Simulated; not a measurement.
**Ba on Rh(100): change of the work function**

How does one ordered layer of Ba (hollow site) change the work function of Rh(100), and what dipole does each adsorbate carry?

Main program and level: unnamed code; plane-wave DFT, PBE, built-in PAW.

### Step 1. The structure

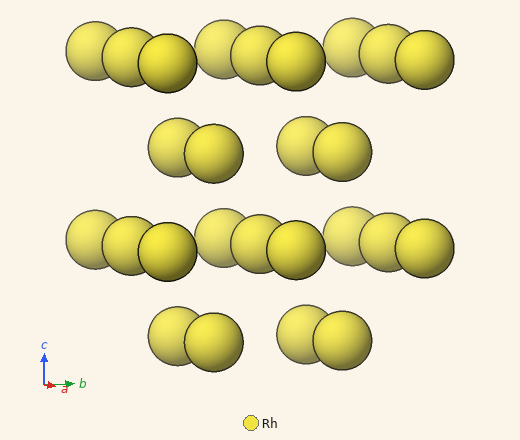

The starting structure, seen from the side, with the c axis up (rhodium yellow). 2×2×1 cells are drawn. Some periodic images of atoms are drawn too.

The cell holds 4 atoms: 4 Rh. Cell: a = 2.687 Å, b = 2.687 Å, c = 23.700 Å, α = 90.0°, β = 90.0°, γ = 90.0°. Vacuum lies along c.

### Step 2. The clean slab

The bare slab comes first, as the zero from which every change is counted. The two lowest layers are held at bulk places and the upper ones relax. The dipole correction removes the false field that a one-sided slab makes across the periodic vacuum, so each face gets a flat vacuum level of its own.

The input, input.yaml:

```yaml
crystal:
  lattice:
    - [2.6870057685, 0.0, 0.0]
    - [0.0, 2.6870057685, 0.0]
    - [0.0, 0.0, 23.7]
  atoms:
    - { symbol: Rh, position: [0.5, 0.5, 0.3797468354] }
    - { symbol: Rh, position: [0.0, 0.0, 0.4599156118] }
    - { symbol: Rh, position: [0.5, 0.5, 0.5400843882] }
    - { symbol: Rh, position: [0.0, 0.0, 0.6202531646] }
kpoints:
  mp_grid: { grid: [11, 11, 1] }
hamiltonian:
  xc: pbe
scf:
  occupations: { method: fermi_dirac, width: 0.1 }
  convergence: { dr2_threshold: 1.0e-08 }
efield:
  axis: 3
  dipole_correction: true
  ramp_position: 0.97
  ramp_width: 0.06
relax:
  f_tol: 0.02
  max_steps: 60
  constraints: [{ sites: [0, 1] }]
output:
  write_potential: true
  write_density: true
  volumetric_format: npy
```

Started as:

```
$ dft run input.yaml --threads 4 --pin off --max-ram 6144MiB --backend cpu --events-out ev --progress --plain --runs-dir out
```

Numbers of over 12 decimals in the logs are rounded to 6 here.

What it wrote:

```text
Engine: dft, aarch64-unknown-linux-gnu
Pseudopotentials: kind: paw
Pseudopotential: Rh, paw, valence charge 17, recommended cutoff 420 eV (normal), Rh.paw
Functional definition: PBE
  parameter kappa = 0.804
  parameter beta = 0.066725
  exchange = pbe_x(kappa = kappa, mu = beta*pi^2/3)
  correlation = pbe_c(beta = beta)
Crystal: 4 atoms, lattice volume = 171.114 Å³
Basis set: ecut = 420 eV, 3379 PW (Γ), exchange–correlation on 36×36×320 points (8 copies of the dense FFT grid, shifted against one another)
Bands: 41, of which v1, the nominal top of the filled ones, is band 34 counted from 1 (33 counted from 0)
Symmetry: 8 space group operations
k-points: 21 of 121
Non-local potential: Rh, projectors of the file, l = 0: 3, l = 1: 2, l = 2: 2, l = 3: 1
PAW form: soft (Blöchl's): semilocal exchange-correlation on the pseudo side does not see the compensation charge
PAW one-centre angular grid: Rh, 590 points (default); XC on 64 Gauss nodes
Initial density: superposition of atomic densities (neutral atoms: chi_scale 0, normalization atom), corrected by the library's trained network
Initial wavefunctions: pseudopotential atomic-orbital guess
Functional: x = pbe(κ = 0.804, μ = 0.219515), c = pbe(β = 0.066725)
SCF iter   1: F=—  HF=-25609.461178 eV  |F-HF|=—  |Δ(HF+E_count)|=         —  Δρ=5.36e-3  dr2=1.89e-1  ethr=1.77e-3  p=0.000 e·Å  D=3.74e-14 V/Å  ΔV_dip=-0.00 eV  dr2_dipole=5.35e-7  V_vac-E_F(+/−)=4.75/4.75 eV  ⟨swp⟩=8.4  Hψ=4094  notcnv=0
efield: sawtooth ramp at fractional position 0.9700 (set: `efield.ramp_position`, or a place that a band, a saddle search or an elastic batch's reference lends), width 0.0600; the density the first Hamiltonian is built on has a dipole p = 0.000 e·Å; the dipole correction subtracts the counter field D = 3.74e-14 V/Å, which shifts the + side's vacuum level by -0.00 eV against the − side's; the planar-averaged density in the ramp window peaks in size at 4.1e-6 e/Å³
preconditioner: auto → LDOS  [metal: Δε(μ)=0.017 eV  Ē_g=5.319 eV  σ=0.100 eV  W_gap=0.04  n_scr=20 (ndim 8)  ℏωp=17.0 eV  f_vac=0.612  D(μ)=7.33/eV (n_scr^D=64)  β→1.0]
SCF iter   2: F=—  HF=-25609.456799 eV  |F-HF|=—  |Δ(HF+E_count)|=   4.38e-3  Δρ=4.02e-3  dr2=2.59e-2  ethr=2.77e-4  p=-0.000 e·Å  D=-7.10e-6 V/Å  ΔV_dip=0.00 eV  dr2_dipole=1.09e-5  V_vac-E_F(+/−)=5.08/5.08 eV  ⟨swp⟩=2.5  Hψ=1346  notcnv=0  defer=3
SCF iter   3: F=—  HF=-25609.454055 eV  |F-HF|=—  |Δ(HF+E_count)|=   2.74e-3  Δρ=1.22e-3  dr2=6.46e-3  ethr=3.81e-5  p=0.000 e·Å  D=5.46e-5 V/Å  ΔV_dip=-0.00 eV  dr2_dipole=4.89e-6  V_vac-E_F(+/−)=5.02/5.02 eV  ⟨swp⟩=2.2  Hψ=1457  notcnv=0  defer=3
SCF iter   4: F=—  HF=-25609.453579 eV  |F-HF|=—  |Δ(HF+E_count)|=   4.76e-4  Δρ=6.30e-4  dr2=8.42e-4  ethr=9.50e-6  p=0.000 e·Å  D=3.39e-5 V/Å  ΔV_dip=-0.00 eV  dr2_dipole=1.02e-7  V_vac-E_F(+/−)=5.04/5.04 eV  ⟨swp⟩=2.1  Hψ=1202  notcnv=0  defer=3
SCF iter   5: F=—  HF=-25609.453496 eV  |F-HF|=—  |Δ(HF+E_count)|=   8.27e-5  Δρ=1.44e-4  dr2=9.58e-5  ethr=1.24e-6  p=0.000 e·Å  D=8.08e-6 V/Å  ΔV_dip=-0.00 eV  dr2_dipole=2.70e-8  V_vac-E_F(+/−)=5.06/5.06 eV  ⟨swp⟩=1.9  Hψ=1072  notcnv=0  defer=3
SCF iter   6: F=—  HF=-25609.453323 eV  |F-HF|=—  |Δ(HF+E_count)|=   1.74e-4  Δρ=2.57e-5  dr2=1.74e-6  ethr=1.41e-7  p=0.000 e·Å  D=7.76e-6 V/Å  ΔV_dip=-0.00 eV  dr2_dipole=1.74e-9  V_vac-E_F(+/−)=5.07/5.07 eV  ⟨swp⟩=2.5  Hψ=1418  notcnv=0  defer=3
SCF iter   7: F=—  HF=-25609.453332 eV  |F-HF|=—  |Δ(HF+E_count)|=   9.85e-6  Δρ=1.18e-5  dr2=3.95e-7  ethr=2.56e-9  p=0.000 e·Å  D=1.27e-6 V/Å  ΔV_dip=-0.00 eV  dr2_dipole=3.34e-10  V_vac-E_F(+/−)=5.07/5.07 eV  ⟨swp⟩=2.7  Hψ=1640  notcnv=0  defer=3
SCF iter   8: F=—  HF=-25609.453333 eV  |F-HF|=—  |Δ(HF+E_count)|=   4.34e-8  Δρ=7.32e-6  dr2=1.16e-7  ethr=5.81e-10  p=-0.000 e·Å  D=-7.40e-9 V/Å  ΔV_dip=0.00 eV  dr2_dipole=2.88e-10  V_vac-E_F(+/−)=5.07/5.07 eV  ⟨swp⟩=2.2  Hψ=1264  notcnv=0  defer=3
SCF iter   9: F=-25609.453333 eV  HF=-25609.453333 eV  |F-HF|=8.78e-8  |Δ(HF+E_count)|=   2.78e-7  Δρ=2.17e-6  dr2=5.73e-9  ethr=1.47e-11  p=-0.000 e·Å  D=-6.87e-8 V/Å  ΔV_dip=0.00 eV  dr2_dipole=2.22e-11  V_vac-E_F(+/−)=5.07/5.07 eV  ⟨swp⟩=8.9  Hψ=6760  notcnv=0
SCF 1 converged in 9 iterations: F = -25609.453333 eV  dr2 = 5.73e-9
  greatest PAW one-centre occupation: 1.000 electrons in one spin orbital (limit 2), on the Rh atom at site 1 (counted from 0), in its partial waves of l = 0
relax step   1: F+E_penalty+E_count = -25609.45333289 eV  Δ(F+E_penalty+E_count) = +0.000e0 eV  max|allowed force component| = 4.393e-1 eV/Å  Δτ_max = 0.0000 Å  (9 SCF iters, accepted)
Initial density: handed on by an earlier stage of this run
Initial wavefunctions: those handed on with the density
iter 1 solved again at ethr=7.22e-6 eV; its pass at ethr=3.10e-3 eV (dr2=4.91e-3 eV) is discarded
SCF iter   1: F=—  HF=-25609.462163 eV  |F-HF|=—  |Δ(HF+E_count)|=         —  Δρ=2.89e-3  dr2=4.86e-3  ethr=7.22e-6  p=-0.000 e·Å  D=-2.88e-8 V/Å  ΔV_dip=0.00 eV  dr2_dipole=1.77e-4  V_vac-E_F(+/−)=5.07/5.07 eV  ⟨swp⟩=3.0  Hψ=3017  notcnv=0  defer=3
efield: sawtooth ramp at fractional position 0.9700 (set: `efield.ramp_position`, or a place that a band, a saddle search or an elastic batch's reference lends), width 0.0600; the density the first Hamiltonian is built on has a dipole p = -0.000 e·Å; the dipole correction subtracts the counter field D = -2.88e-8 V/Å, which shifts the + side's vacuum level by +0.00 eV against the − side's; the planar-averaged density in the ramp window peaks in size at 3.8e-6 e/Å³
preconditioner: auto → LDOS  [metal: Δε(μ)=0.012 eV  Ē_g=5.344 eV  σ=0.100 eV  W_gap=0.03  n_scr=20 (ndim 8)  ℏωp=17.0 eV  f_vac=0.613  D(μ)=7.46/eV (n_scr^D=64)  β→1.0]
SCF iter   2: F=—  HF=-25609.461933 eV  |F-HF|=—  |Δ(HF+E_count)|=   2.30e-4  Δρ=1.04e-3  dr2=1.49e-3  ethr=7.15e-6  p=0.000 e·Å  D=4.44e-4 V/Å  ΔV_dip=-0.01 eV  dr2_dipole=2.01e-4  V_vac-E_F(+/−)=5.07/5.08 eV  ⟨swp⟩=2.1  Hψ=1483  notcnv=0  defer=3
SCF iter   3: F=—  HF=-25609.461608 eV  |F-HF|=—  |Δ(HF+E_count)|=   3.24e-4  Δρ=3.57e-4  dr2=2.40e-4  ethr=2.20e-6  p=-0.000 e·Å  D=-1.22e-4 V/Å  ΔV_dip=0.00 eV  dr2_dipole=2.70e-6  V_vac-E_F(+/−)=5.08/5.08 eV  ⟨swp⟩=2.4  Hψ=1608  notcnv=0  defer=3
SCF iter   4: F=—  HF=-25609.461566 eV  |F-HF|=—  |Δ(HF+E_count)|=   4.25e-5  Δρ=1.14e-4  dr2=2.92e-5  ethr=3.53e-7  p=-0.000 e·Å  D=-4.28e-5 V/Å  ΔV_dip=0.00 eV  dr2_dipole=9.93e-7  V_vac-E_F(+/−)=5.08/5.08 eV  ⟨swp⟩=3.1  Hψ=1609  notcnv=0  defer=3
SCF iter   5: F=—  HF=-25609.461365 eV  |F-HF|=—  |Δ(HF+E_count)|=   2.01e-4  Δρ=3.54e-5  dr2=5.10e-6  ethr=4.29e-8  p=-0.000 e·Å  D=-2.63e-5 V/Å  ΔV_dip=0.00 eV  dr2_dipole=9.47e-7  V_vac-E_F(+/−)=5.08/5.08 eV  ⟨swp⟩=2.0  Hψ=1243  notcnv=0  defer=3
SCF iter   6: F=—  HF=-25609.461368 eV  |F-HF|=—  |Δ(HF+E_count)|=   3.61e-6  Δρ=1.76e-5  dr2=9.88e-7  ethr=7.50e-9  p=-0.000 e·Å  D=-6.20e-5 V/Å  ΔV_dip=0.00 eV  dr2_dipole=7.79e-8  V_vac-E_F(+/−)=5.08/5.08 eV  ⟨swp⟩=1.9  Hψ=1093  notcnv=0  defer=3
SCF iter   7: F=—  HF=-25609.461369 eV  |F-HF|=—  |Δ(HF+E_count)|=   3.59e-7  Δρ=4.71e-6  dr2=3.78e-8  ethr=1.45e-9  p=-0.000 e·Å  D=-5.99e-5 V/Å  ΔV_dip=0.00 eV  dr2_dipole=6.67e-9  V_vac-E_F(+/−)=5.08/5.08 eV  ⟨swp⟩=2.0  Hψ=1236  notcnv=0  defer=3
SCF iter   8: F=-25609.461369 eV  HF=-25609.461369 eV  |F-HF|=8.10e-9  |Δ(HF+E_count)|=   8.57e-8  Δρ=1.31e-6  dr2=3.69e-9  ethr=1.47e-11  p=-0.000 e·Å  D=-6.02e-5 V/Å  ΔV_dip=0.00 eV  dr2_dipole=1.18e-9  V_vac-E_F(+/−)=5.08/5.08 eV  ⟨swp⟩=10.3  Hψ=6547  notcnv=0
SCF 2 converged in 8 iterations: F = -25609.461369 eV  dr2 = 3.69e-9
  greatest PAW one-centre occupation: 1.000 electrons in one spin orbital (limit 2), on the Rh atom at site 2 (counted from 0), in its partial waves of l = 0
relax step   2: F+E_penalty+E_count = -25609.46136891 eV  Δ(F+E_penalty+E_count) = -8.036e-3 eV  max|allowed force component| = 5.857e-2 eV/Å  Δτ_max = 0.0433 Å  (8 SCF iters, accepted)
SCF iter   1: F=—  HF=-25609.461735 eV  |F-HF|=—  |Δ(HF+E_count)|=         —  Δρ=4.46e-4  dr2=4.40e-4  ethr=1.60e-6  p=-0.000 e·Å  D=-6.02e-5 V/Å  ΔV_dip=0.00 eV  dr2_dipole=1.00e-4  V_vac-E_F(+/−)=5.08/5.08 eV  ⟨swp⟩=3.0  Hψ=1925  notcnv=0  defer=3
efield: sawtooth ramp at fractional position 0.9700 (set: `efield.ramp_position`, or a place that a band, a saddle search or an elastic batch's reference lends), width 0.0600; the density the first Hamiltonian is built on has a dipole p = -0.000 e·Å; the dipole correction subtracts the counter field D = -6.02e-5 V/Å, which shifts the + side's vacuum level by +0.00 eV against the − side's; the planar-averaged density in the ramp window peaks in size at 5.8e-6 e/Å³
preconditioner: auto → LDOS  [metal: Δε(μ)=0.010 eV  Ē_g=5.347 eV  σ=0.100 eV  W_gap=0.03  n_scr=20 (ndim 8)  ℏωp=17.0 eV  f_vac=0.613  D(μ)=7.47/eV (n_scr^D=64)  β→1.0]
SCF iter   2: F=—  HF=-25609.461727 eV  |F-HF|=—  |Δ(HF+E_count)|=   8.55e-6  Δρ=1.85e-4  dr2=7.46e-5  ethr=6.48e-7  p=-0.000 e·Å  D=-1.23e-4 V/Å  ΔV_dip=0.00 eV  dr2_dipole=1.68e-5  V_vac-E_F(+/−)=5.08/5.08 eV  ⟨swp⟩=2.4  Hψ=1557  notcnv=0  defer=3
SCF iter   3: F=—  HF=-25609.461522 eV  |F-HF|=—  |Δ(HF+E_count)|=   2.04e-4  Δρ=1.25e-4  dr2=3.07e-5  ethr=1.10e-7  p=0.000 e·Å  D=3.17e-5 V/Å  ΔV_dip=-0.00 eV  dr2_dipole=3.38e-6  V_vac-E_F(+/−)=5.08/5.08 eV  ⟨swp⟩=2.3  Hψ=1592  notcnv=0  defer=3
SCF iter   4: F=—  HF=-25609.461517 eV  |F-HF|=—  |Δ(HF+E_count)|=   5.28e-6  Δρ=1.79e-5  dr2=1.47e-6  ethr=4.52e-8  p=-0.000 e·Å  D=-3.97e-5 V/Å  ΔV_dip=0.00 eV  dr2_dipole=1.88e-7  V_vac-E_F(+/−)=5.08/5.08 eV  ⟨swp⟩=2.7  Hψ=1583  notcnv=0  defer=3
SCF iter   5: F=—  HF=-25609.461519 eV  |F-HF|=—  |Δ(HF+E_count)|=   2.32e-6  Δρ=7.86e-6  dr2=2.20e-7  ethr=2.16e-9  p=-0.000 e·Å  D=-4.05e-5 V/Å  ΔV_dip=0.00 eV  dr2_dipole=2.75e-8  V_vac-E_F(+/−)=5.08/5.08 eV  ⟨swp⟩=2.3  Hψ=1299  notcnv=0  defer=3
SCF iter   6: F=—  HF=-25609.461519 eV  |F-HF|=—  |Δ(HF+E_count)|=   2.11e-7  Δρ=2.81e-6  dr2=1.89e-8  ethr=3.24e-10  p=-0.000 e·Å  D=-3.81e-5 V/Å  ΔV_dip=0.00 eV  dr2_dipole=8.12e-10  V_vac-E_F(+/−)=5.08/5.08 eV  ⟨swp⟩=1.7  Hψ=949  notcnv=0  defer=3
SCF iter   7: F=-25609.461519 eV  HF=-25609.461519 eV  |F-HF|=1.98e-8  |Δ(HF+E_count)|=   3.44e-8  Δρ=7.12e-7  dr2=1.07e-9  ethr=1.47e-11  p=-0.000 e·Å  D=-4.01e-5 V/Å  ΔV_dip=0.00 eV  dr2_dipole=1.12e-10  V_vac-E_F(+/−)=5.08/5.08 eV  ⟨swp⟩=9.8  Hψ=6184  notcnv=0
SCF 3 converged in 7 iterations: F = -25609.461519 eV  dr2 = 1.07e-9
relax step   3: F+E_penalty+E_count = -25609.46151941 eV  Δ(F+E_penalty+E_count) = -1.505e-4 eV  max|allowed force component| = 2.385e-3 eV/Å  Δτ_max = 0.0061 Å  (7 SCF iters, accepted)
NSCF: frozen V_eff on 21 k-points
the band table was solved once a step of the walk had ended and its energy, with any forces and stress, was formed, with the checks that follow a solve (4339 applications of the Hamiltonian). They found nothing against the state; the energy, forces and stress were not computed again (output.eigenvalues in the input reference)
WARN: The input density's exchange-correlation potential varies sharply where the density is thin. Do not read a vacuum level from v_tot or v_xc, or from such a field of the output density. On a cell that repeats whose density bears no net charge and no dipole along the vacuum's axis use v_es (v_loc + v_h of the components); under efield.dipole_correction with no amplitude use v_es + v_field, which holds any external [...]
SCF converged after 7 iterations
Free energy (F): -25609.461519 eV
Harris-Foulkes:  -25609.461519 eV  (|F-HF|=1.98e-8)
Internal energy: -25609.218558 eV  (E = F + TS)
E sigma→0 (E₀):  -25609.340039 eV
Entropy (-TS):   -0.242961 eV (-60.740 meV/atom)
Fermi energy:    3.753340 eV
Dipole field:    D = -0.000056 V/Å  (p = -0.000053 e·Å, saw-weighted, corrected)
Work function:   Φ+ = 5.0815 eV   Φ− = 5.0802 eV
Levels:          The Fermi level and band energies are counted from a zero that moves with the ramp; work functions are not
--- Per-component energies (eV) ---
  E_band       = -1583.092131
  E_kinetic    = 2289.335409
  E_local      = -113677.750729  (includes V_loc(G=0)·N_el)
  E_nonlocal   = 1422.982828
  E_hartree    = 55289.131186
  E_xc         = -883.759154
  E_vxc        = -1108.912305  (∫ρ·V_xc dr)
  E_paw        = -14349.314853  (= ΣΔE_a)
  E_vpaw       = -1087.017077  (= ΣTr[D̂ρ^β])
  E_aug_tail   = 0.003422  (compensation charges beyond the density's cutoff)
  E_efield     = 0.000000  (sawtooth field / dipole correction)
  E_vefield    = 0.000035  (∫n·V_field dr)
  E_ewald      = 44300.153333
  E_smearing   = -0.242961  (= −TS)
  E_closure    = 0.000000  (closes the sum)
  Σ components = -25609.461519   (vs F -25609.461519, Δ=0.00e0)
--- Forces (eV/Å), atoms counted from 1 ---
  atom   1  Rh     0.00000000     0.00000000     0.26151422
  atom   2  Rh     0.00000000     0.00000000    -0.26387949
  atom   3  Rh     0.00000000     0.00000000    -0.00004692
  atom   4  Rh    -0.00000000     0.00000000     0.00238476
  max |Σ_I F_I| component: 2.74e-5 eV/Å
--- Band table (eV; the first three rows and the last of 21) ---
  k-point 0: bands = [... 30 lower, 2.6734, 3.0200, 3.5388, 3.6270, 3.6270, 4.2154, 4.3945, 4.5109, ... 3 higher]
  k-point 1: bands = [... 30 lower, 2.9924, 3.0524, 3.1327, 3.1341, 3.8928, 3.9016, 4.0223, 4.2761, ... 3 higher]
  k-point 2: bands = [... 30 lower, 2.6348, 2.8037, 2.8736, 2.8891, 3.7546, 3.7865, 4.0882, 4.2613, ... 3 higher]
  k-point 20: bands = [... 30 lower, 3.9801, 4.0259, 4.4934, 4.6185, 5.0385, 5.1238, 7.8759, 8.8148, ... 3 higher]
--- Relaxed structure (3 steps of the walk, 3 accepted, 0 SCFs on fresh bases) ---
  F+E_penalty+E_count = -25609.46151941 eV   max|allowed force component| = 2.385e-3 eV/Å
  atoms:
    - { symbol: Rh, position: [0.500000, 0.500000, 0.3797468354] }
    - { symbol: Rh, position: [0.0, 0.0, 0.4599156118] }
    - { symbol: Rh, position: [0.500000, 0.500000, 0.541654] }
    - { symbol: Rh, position: [0, 0.0, 0.620251] }
```

Wall time 13 s (4 threads of Arm Neoverse V1, shared host); peak memory 0.48 GiB; 48 s of CPU time.

The steps of the relaxation:

```csv
step,energy less that of the first step (eV),largest force component (eV/Å)
1,0.0000,0.4393
2,-0.0080,0.0586
3,-0.0082,0.0024
```

Forces are held to the 8 operations that the run works with; a distortion that breaks them can't arise in this run.

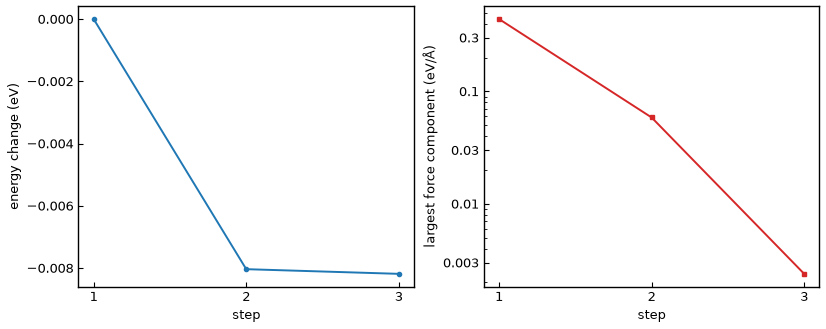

Energy and largest force along the relaxation.

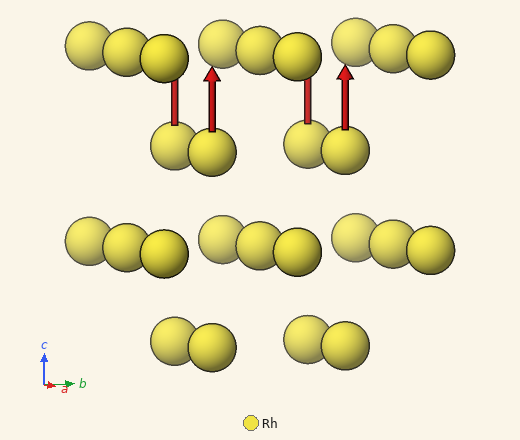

Displacements in the relaxation, exaggerated; the longest in the cell stands for 0.04 Å. 2×2×1 cells are drawn. Some periodic images of atoms are drawn too.

The atoms that moved most (Å):

```csv
atom,dx,dy,dz,length
Rh3,0.000,0.000,0.037,0.037
```

Numbers from this step:

```yaml
energy_at_zero_smearing: -25609.3400 eV
work_function_upper_face: 5.082 eV
dipole_along_the_normal: -5.25e-5 e·Å
```

Running mean over 1.9 Å of the planar mean; the ramp of the sawtooth is left out. Table of electron's electrostatic potential energy less the Fermi level by z:

```csv
z (Å),electron's electrostatic potential energy less the Fermi level (eV)
4,5.08
6,5.03
8,-3.58
10,-13.0
12,-12.7
14,-13.4
16,0.297
18,5.06
20,5.08
```

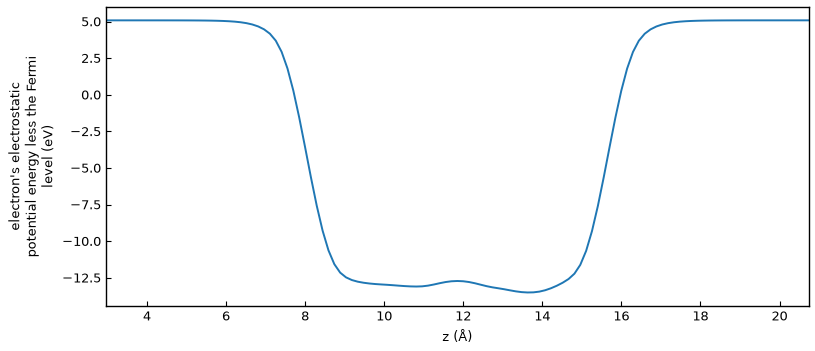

Electron's electrostatic potential energy less the Fermi level against z.

The relaxation took 3 steps and lowered the energy by 0.0082 eV; the largest force on the free atoms ends at 0.0024 eV/Å.

The work function of the upper face is 5.08 eV.

(Part 1 of 4 ends here.)

[Logs are printed without paths, hosts, clocks, repeated set-up lines and the standing remarks that a program may print on its own settings, such as how far it seeks lower states.]

[Hosts, paths, dates, database ids (printed as entryN), source tags and the programs' standing remarks are cut or masked in the printed files.]

[Maps of the electrostatic potential energy from the program leave out the sawtooth potential of an applied field or a dipole correction, so their vacuum need not be flat; planar profiles and work functions include it.]
